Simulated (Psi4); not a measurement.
# Run report: CH$_{6}$FNOSi$_{2}$, interaction calculation (part 1 of 2)

System: CH$_{6}$FNOSi$_{2}$, SMILES O[SiH2]F.[H][Si]([H])([H])C#N.
Method: r2SCAN-3c/def2-mTZVPP, RKS (Psi4 1.11).

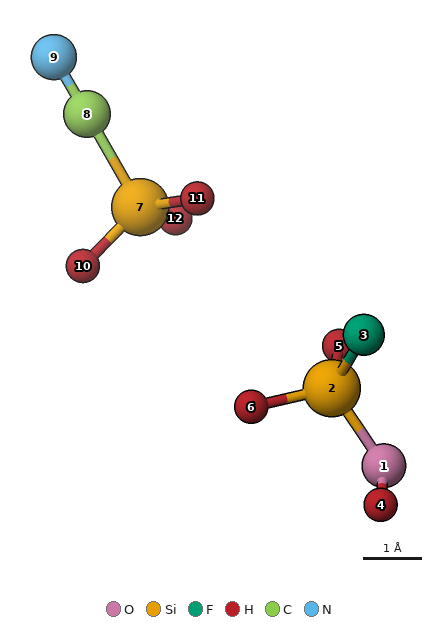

Figure 1. The structure (ball-and-stick view, seen at a tilt; atoms are numbered from 1 in the order of the input).

**The input (job.py)**
```python
import psi4

psi4.set_memory('1600 MB')
psi4.set_num_threads(1)
psi4.set_output_file('output.dat', False)

molecule = psi4.geometry("""
0 1
O     -0.860520    -0.198530    -0.916400
Si     0.371280     0.001370     0.131600
F      0.173780    -0.912130     1.425500
H     -1.721220     0.160870    -0.697900
H      1.588580    -0.447830    -0.568100
H      0.448080     1.396270     0.625300
--
0 1
Si     5.734040     1.542090    -0.022550
C      7.310470     1.636310     0.970770
N      8.277960     1.702780     1.579980
H      5.179360     2.894440    -0.035500
H      4.868590     0.590570     0.669370
H      6.115440     1.080480    -1.356110
symmetry c1
no_reorient
no_com
""")

result = psi4.energy("R2SCAN-3C", bsse_type='nocp', molecule=molecule)
print(f'R2SCAN-3C energy: {result:.10f} Eh')
for k, v in sorted(psi4.core.scalar_variables().items()):
    print(f'{k:45s} {v:18.10f}')
```

Run on 1 thread of AMD EPYC (Zen 3), 24 GiB of memory available, shared host.

Launched with:
```bash
python job.py
```

**The program's output**
```
Psi4 1.11 release

  //>>>>>>>>>>>>>>>>>>>>>>>>>>>>>>>>>>>//
  //   ManyBody Setup: N-Body Levels 2 //
  //<<<<<<<<<<<<<<<<<<<<<<<<<<<<<<<<<<<//

    Model chemistry "(auto)" (§A):          3
        Number of 1-body computations:      2 (nocp: 2, cp: 0, vmfc_compute: 0)
        Number of 2-body computations:      1 (nocp: 1, cp: 0, vmfc_compute: 0)

    -----------------------------------------------------------------------
                               Psi4 1.11 release

    h
    h
    h

    -----------------------------------------------------------------------

    Memory:     1.5 GiB
    Threads:    1
                ecpint, einsums, f̶o̶r̶t̶e̶, gauxc, gcp, g̶d̶m̶a̶, geometric, g̶p̶u̶_̶d̶f̶c̶c̶,
                i̶n̶t̶e̶g̶r̶a̶t̶o̶r̶x̶x̶, i̶p̶i̶, libefp, m̶d̶i̶, m̶p̶2̶d̶, m̶r̶c̶c̶, ooo,
                o̶p̶e̶n̶f̶e̶r̶m̶i̶o̶n̶p̶s̶i̶4̶, pcmsolver, p̶s̶i̶4̶f̶o̶c̶k̶c̶i̶, p̶s̶i̶x̶a̶s̶,
                p̶y̶e̶i̶n̶s̶u̶m̶s̶, r̶e̶s̶p̶, s̶i̶m̶i̶n̶t̶, s̶n̶s̶m̶p̶2̶,
                v̶2̶r̶d̶m̶_̶c̶a̶s̶s̶c̶f̶

   => Loading Basis Set <=

    Name: DEF2-MTZVPP
    Role: ORBITAL
    Keyword: BASIS

   => R2SCAN3C: Empirical Dispersion <=

        a1 =       0.420000
        a2 =       5.650000
       alp =      16.000000
        s6 =       1.000000
        s8 =       0.000000
        s9 =       2.000000
        ga =       2.000000
        gc =       1.000000
        wf =       6.000000

         ---------------------------------------------------------
                                   SCF
                              RKS Reference
                        1 Threads,   1525 MiB Core
         ---------------------------------------------------------

  ==> Geometry <==

    Molecular point group: c1
    Full point group: C1

    Geometry (in Bohr), charge = 0, multiplicity = 1:

       Center              X                  Y                   Z               Mass
    ------------   -----------------  -----------------  -----------------  -----------------
         O           -1.626147125479    -0.375167327687    -1.731745021370    15.994914619570
         SI           0.701617515860     0.002588924792     0.248687958110    27.976926534650
         F            0.328396606082    -1.723675890814     2.693804591840    18.998403162730
         H           -3.252634401660     0.304000241802    -1.318839862957     1.007825032230
         H            3.001981128380    -0.846276050764    -1.073553411873     1.007825032230
         H            0.846748482295     2.638567897193     1.181645746249     1.007825032230

  Running in c1 symmetry.

  Rotational constants: A =      0.69328  B =      0.22651  C =      0.18731 [cm^-1]
  Rotational constants: A =  20783.91326  B =   6790.68830  C =   5615.39395 [MHz]
  Nuclear repulsion =  119.528429804854682

  Charge       = 0
  Multiplicity = 1
  Electrons    = 34
  Nalpha       = 17
  Nbeta        = 17

  ==> Algorithm <==

  SCF Algorithm Type is DF.
  DIIS enabled.
  MOM disabled.
  Fractional occupation disabled.
  Guess Type is SAD.
  Energy threshold   = 1.00e-06
  Density threshold  = 1.00e-06
  Integral threshold = 1.00e-12

  ==> Primary Basis <==

  Basis Set: DEF2-MTZVPP
    Blend: DEF2-MTZVPP
    Number of shells: 40
    Number of basis functions: 90
    Number of Cartesian functions: 96
    Spherical Harmonics?: true
    Max angular momentum: 2

  ==> DFT Potential <==

   => LibXC <=

    Version 7.1.2

   => Composite Functional: R2SCAN3C <=

    Deriv               =              1
    GGA                 =           TRUE
    Meta                =           TRUE

    Exchange Hybrid     =          FALSE
    MP2 Hybrid          =          FALSE

   => Exchange Functionals <=

    1.0000   XC_MGGA_X_R2SCAN

   => Correlation Functionals <=

    1.0000   XC_MGGA_C_R2SCAN

   => LibXC Density Thresholds  <==

    XC_MGGA_C_R2SCAN:  1.00E-15
    XC_MGGA_X_R2SCAN:  1.00E-11

   => Molecular Quadrature <=

    Radial Scheme          =       TREUTLER
    Pruning Scheme         =           NONE
    Nuclear Scheme         =       TREUTLER

    Blocking Scheme        =         OCTREE
    BS radius alpha        =              1
    Pruning alpha          =              1
    Radial Points          =             75
    Spherical Points       =            302
    Total Points           =         131024
    Total Blocks           =           1048
    Max Points             =            256
    Max Functions          =             88
    Weights Tolerance      =       1.00E-15

   => Loading Basis Set <=

    Name: (DEF2-MTZVPP AUX)
    Role: JKFIT
    Keyword: DF_BASIS_SCF

  ==> Integral Setup <==

  DFHelper Memory: AOs need 0.023 GiB; user supplied 0.407 GiB.
  SCF_SUBTYPE=INCORE selected. In-core MEM_DF algorithm will be used.
  Using in-core AOs.

  ==> MemDFJK: Density-Fitted J/K Matrices <==

    J tasked:                   Yes
    K tasked:                    No
    wK tasked:                   No
    Memory [MiB]:               416
    Algorithm:                 Core
    Schwarz Cutoff:           1E-12
    Mask sparsity (%):       0.7901
    Fitting Condition:        1E-10

   => Auxiliary Basis Set <=

  Basis Set: (DEF2-MTZVPP AUX)
    Blend: DEF2-UNIVERSAL-JKFIT
    Number of shells: 106
    Number of basis functions: 336
    Number of Cartesian functions: 401
    Spherical Harmonics?: true
    Max angular momentum: 4

  Cached 100.0% of DFT collocation blocks in 0.711 [GiB].

  Minimum eigenvalue in the overlap matrix is 1.6705245294E-03.
  Reciprocal condition number of the overlap matrix is 3.4026511928E-04.
    Using symmetric orthogonalization.

  ==> Pre-Iterations <==

  SCF Guess: Superposition of Atomic Densities via on-the-fly atomic UHF (no occupation information).

   -------------------------
    Irrep   Nso     Nmo
   -------------------------
     A         90      90
   -------------------------
    Total      90      90
   -------------------------

  ==> Iterations <==

                           Total Energy        Delta E     RMS |[F,P]|

   @DF-RKS iter SAD:  -465.95178343611536   -4.65952e+02   0.00000e+00
   @DF-RKS iter   1:  -466.21889964071636   -2.67116e-01   9.11751e-03 DIIS/ADIIS
   @DF-RKS iter   2:  -465.65976585350830    5.59134e-01   1.59921e-02 DIIS/ADIIS
   @DF-RKS iter   3:  -466.43484268980575   -7.75077e-01   1.40532e-03 DIIS/ADIIS
   @DF-RKS iter   4:  -466.44004557739015   -5.20289e-03   8.64859e-04 DIIS/ADIIS
   @DF-RKS iter   5:  -466.44167964989617   -1.63407e-03   2.73697e-04 DIIS/ADIIS
   @DF-RKS iter   6:  -466.44187462147903   -1.94972e-04   4.33416e-05 DIIS
   @DF-RKS iter   7:  -466.44188113760055   -6.51612e-06   5.47866e-06 DIIS
   @DF-RKS iter   8:  -466.44188126124413   -1.23644e-07   9.71214e-07 DIIS
  Energy and wave function converged.

  ==> Post-Iterations <==

   Electrons on quadrature grid:
      Ntotal   =   33.9999916102 ; deviation = -8.390e-06

    Orbital Energies [Eh]
    ---------------------

    Doubly Occupied:

       1A    -65.894837     2A    -24.475714     3A    -18.971595
       4A     -5.250388     5A     -3.594486     6A     -3.592445
       7A     -3.590635     8A     -1.146309     9A     -0.987897
      10A     -0.550144    11A     -0.475954    12A     -0.417567
      13A     -0.410918    14A     -0.383728    15A     -0.347587
      16A     -0.320237    17A     -0.299496

    Virtual:

      18A      0.010715    19A      0.022228    20A      0.093993
      21A      0.119555    22A      0.129212    23A      0.167367
      24A      0.198352    25A      0.242566    26A      0.258486
      27A      0.290425    28A      0.341440    29A      0.406955
      30A      0.414592    31A      0.443677    32A      0.468677
      33A      0.519112    34A      0.540860    35A      0.575011
      36A      0.610168    37A      0.657487    38A      0.678016
      39A      0.705119    40A      0.724607    41A      0.729433
      42A      0.738240    43A      0.809680    44A      0.857161
      45A      0.916646    46A      0.938590    47A      0.984447
      48A      1.074914    49A      1.111085    50A      1.129353
      51A      1.164321    52A      1.287780    53A      1.325374
      54A      1.351676    55A      1.355623    56A      1.391360
      57A      1.492542    58A      1.589313    59A      1.635077
      60A      1.751219    61A      2.018705    62A      2.115003
      63A      2.170571    64A      2.211248    65A      2.259990
      66A      2.416878    67A      2.464886    68A      2.521346
      69A      2.668345    70A      2.713473    71A      2.748126
      72A      2.868178    73A      2.890670    74A      3.024364
      75A      3.064410    76A      3.098165    77A      3.254287
      78A      3.257723    79A      3.333615    80A      3.371185
      81A      3.388886    82A      3.403527    83A      3.506730
      84A      3.567895    85A      3.665699    86A      4.280820
      87A      4.513816    88A     10.738498    89A     43.429701
      90A     57.139076

    Final Occupation by Irrep:
              A
    DOCC [    17 ]
    NA   [    17 ]
    NB   [    17 ]

  @DF-RKS Final Energy:  -466.44188126124413

   => Energetics <=

    Nuclear Repulsion Energy =            119.5284298048546816
    One-Electron Energy =                -884.1550105911962874
    Two-Electron Energy =                 339.2946858163656998
    DFT Exchange-Correlation Energy =     -41.1136655129133217
    Empirical Dispersion Energy =           0.0036792216450692
    VV10 Nonlocal Energy =                  0.0000000000000000
    Total Energy =                       -466.4418812612441343

Computation Completed

Properties will be evaluated at   0.000000,   0.000000,   0.000000 [a0]

Properties computed using the SCF density matrix

 Multipole Moments:

 ------------------------------------------------------------------------------------
     Multipole            Electronic (a.u.)      Nuclear  (a.u.)        Total (a.u.)
 ------------------------------------------------------------------------------------

 L = 1.  Multiply by 2.5417464519 to convert [e a0] to [Debye]
 Dipole X            :         -0.6700096            0.3651329           -0.3048768
 Dipole Y            :         16.9021777          -16.3818846            0.5202931
 Dipole Z            :        -12.7923956           12.6611650           -0.1312306
 Magnitude           :                                                    0.6171517

 ------------------------------------------------------------------------------------

	total time  =          9 seconds =       0.15 minutes

    Psi4 run time: 0:00:08.92

    -----------------------------------------------------------------------
                               Psi4 1.11 release

    h
    h
    h

    -----------------------------------------------------------------------

    Memory:     1.5 GiB
    Threads:    1
                ecpint, einsums, f̶o̶r̶t̶e̶, gauxc, gcp, g̶d̶m̶a̶, geometric, g̶p̶u̶_̶d̶f̶c̶c̶,
                i̶n̶t̶e̶g̶r̶a̶t̶o̶r̶x̶x̶, i̶p̶i̶, libefp, m̶d̶i̶, m̶p̶2̶d̶, m̶r̶c̶c̶, ooo,
                o̶p̶e̶n̶f̶e̶r̶m̶i̶o̶n̶p̶s̶i̶4̶, pcmsolver, p̶s̶i̶4̶f̶o̶c̶k̶c̶i̶, p̶s̶i̶x̶a̶s̶,
                p̶y̶e̶i̶n̶s̶u̶m̶s̶, r̶e̶s̶p̶, s̶i̶m̶i̶n̶t̶, s̶n̶s̶m̶p̶2̶,
                v̶2̶r̶d̶m̶_̶c̶a̶s̶s̶c̶f̶

  ==> Geometry <==

    Molecular point group: c1
    Full point group: C1

    Geometry (in Bohr), charge = 0, multiplicity = 1:

       Center              X                  Y                   Z               Mass
    ------------   -----------------  -----------------  -----------------  -----------------
         SI          10.835765192420     2.914127760807    -0.042613324129    27.976926534650
         C           13.814786148376     3.092177756348     1.834489430811    12.000000000000
         N           15.643077277495     3.217787851907     2.985729483701    14.003074004430
         H            9.787571905151     5.469698886570    -0.067085277454     1.007825032230
         H            9.200301717143     1.116015557912     1.264925976598     1.007825032230
         H           11.556506736670     2.041811284035    -2.562676495995     1.007825032230

  Running in c1 symmetry.

  Rotational constants: A =      0.60588  B =      0.00606  C =      0.00601 [cm^-1]
  Rotational constants: A =  18163.83213  B =    181.63943  C =    180.22306 [MHz]
  Nuclear repulsion =   82.887713407441325

  Charge       = 0
  Multiplicity = 1
  Electrons    = 30
  Nalpha       = 15
  Nbeta        = 15

  ==> Primary Basis <==

  Basis Set: DEF2-MTZVPP
    Blend: DEF2-MTZVPP
    Number of shells: 39
    Number of basis functions: 85
    Number of Cartesian functions: 90
    Spherical Harmonics?: true
    Max angular momentum: 2

   => Molecular Quadrature <=

    Radial Scheme          =       TREUTLER
    Pruning Scheme         =           NONE
    Nuclear Scheme         =       TREUTLER

    Blocking Scheme        =         OCTREE
    BS radius alpha        =              1
    Pruning alpha          =              1
    Radial Points          =             75
    Spherical Points       =            302
    Total Points           =         130580
    Total Blocks           =           1035
    Max Points             =            256
    Max Functions          =             83
    Weights Tolerance      =       1.00E-15

  ==> Integral Setup <==

  DFHelper Memory: AOs need 0.020 GiB; user supplied 0.455 GiB.
  SCF_SUBTYPE=INCORE selected. In-core MEM_DF algorithm will be used.
  Using in-core AOs.

  ==> MemDFJK: Density-Fitted J/K Matrices <==
```

Time and hardware: the Psi4 run behind this (12 atoms in its input) took 49 s on one thread of AMD EPYC 7B13 (Zen 3). The machine was shared with other jobs.
